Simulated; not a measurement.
# MXene Ti₃N₂S₂: X-ray emission and the states behind it

MXene Ti₃N₂S₂; a = 3.090 Å in the plane. Calculated with the PBEsol functional (a plane-wave cutoff of 420 eV and 18 × 18 × 1 k-points). Each emission line was made from the density of states around the emitting atom, broadened by 0.8 eV (Gaussian, full width), by the core hole's lifetime and by 0.03 eV more for each eV of depth, for the lifetime of the hole that is left in the band, without transition matrix elements; energies count from the Fermi level, not from the core level.

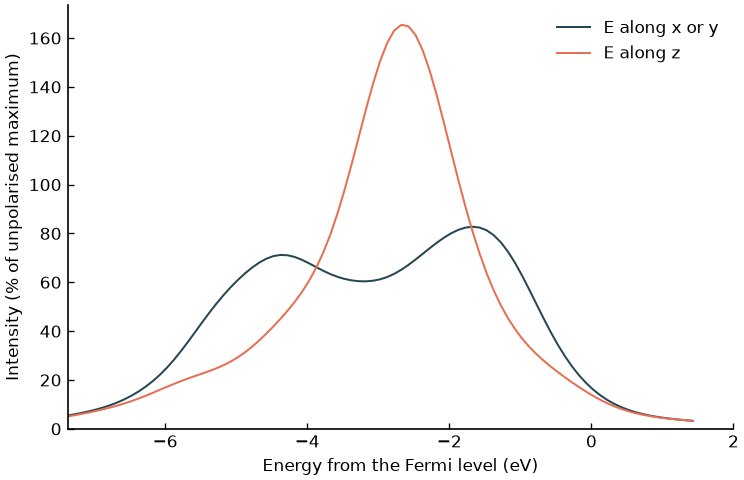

Peaks of over 60 % of a curve's maximum lie at −4.4 and −1.7 eV with E along x or y; −2.7 eV with E along z. The S K-beta line shows p states of S, and light polarised along an axis picks the p orbitals that point along it. The difference between the curves is the anisotropy of these orbitals in the crystal.

The run (SCF, states at listed k-points, fields at the nuclei and DOS, PBEsol, spin-polarised, Ti3S2N2, 7 atoms, k-mesh 18×18×1, cutoff 420 eV) took 22 s on 8 threads of Arm Neoverse N1, shared host.
